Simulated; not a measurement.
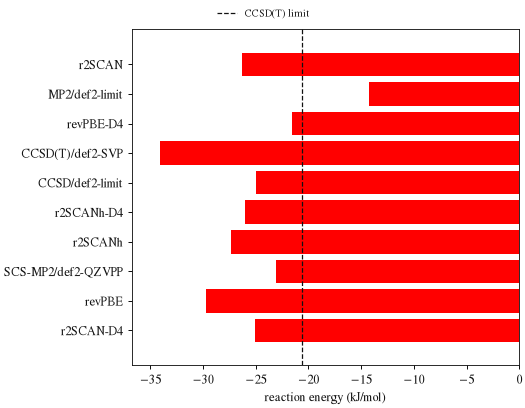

Electronic reaction energy of CH₄FGaSe ([CH3][Ga]([F])[SeH]) + H₂ ([H][H]) → GaH₂SeF ([F][GaH][SeH]) + CH₄ (C) (SMILES in brackets) at several levels (functionals in def2-TZVPP unless a basis is named), isolated molecules at PBE0-D4 triple-zeta geometries, minima by their frequencies, no zero-point or thermal terms. The line is frozen-core CCSD(T) at the basis limit (MP2 extrapolated from triple and quadruple zeta, plus CCSD(T) less MP2 in a smaller set). No dispersion term is added to r2SCAN, r2SCANh and revPBE. The distance of CCSD(T)/def2-SVP and SCS-MP2/def2-QZVPP to the limit includes basis error.

### What range do the values span, the line included?

From −34.1 kJ/mol (CCSD(T)/def2-SVP) to −14.3 kJ/mol (MP2/def2-limit).

### Which level comes closest to the line (CCSD(T) limit), and which misses most?

Closest revPBE-D4 (−21.5 kJ/mol), against −20.6 kJ/mol; farthest CCSD(T)/def2-SVP (−34.1 kJ/mol).

Caveats: no scalar relativity up to krypton; outer-core shells are correlated without core-valence functions, which makes the correlated values less sure.
